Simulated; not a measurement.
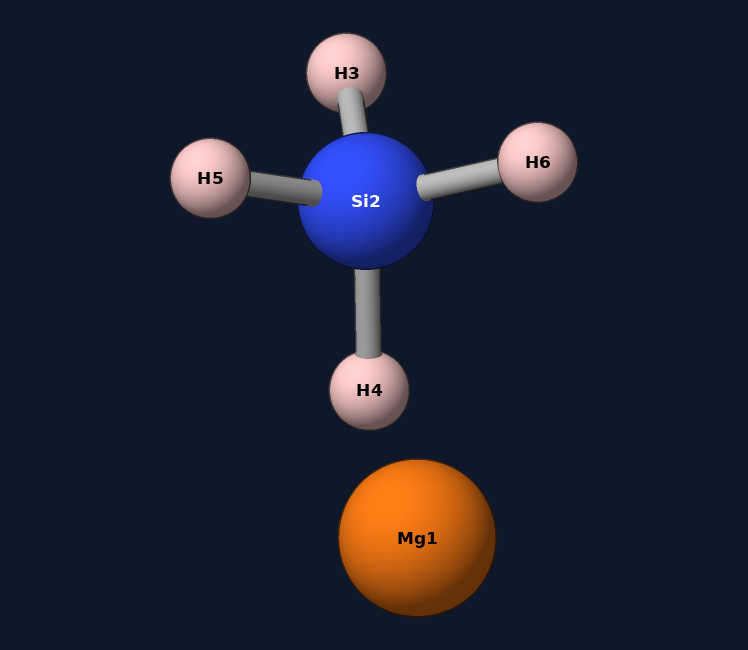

The questions are on Mulliken charges. Computed geometry: PBE0-D4/def2-TZVP optimisation. No frequency run is at hand to confirm it as a minimum. Method: RKS PBE0-D4/def2-TZVP.

Give the Mulliken charges atom by atom.

| atom | value (e) |
| --- | --- |
| Mg1 | 0.01 |
| Si2 | 0.02 |
| H3 | −0.02 |
| H4 | 0.00 |
| H5 | 0.00 |
| H6 | 0.00 |

Mulliken values depend strongly on the basis set and can even reverse the polarity of a bond.

Run time: the PBE0-D4/def2-TZVP run behind this (6 atoms in its input) took 7 s of wall time on 2 threads of Arm Neoverse V1. The host was shared with other jobs. The program was a development build.
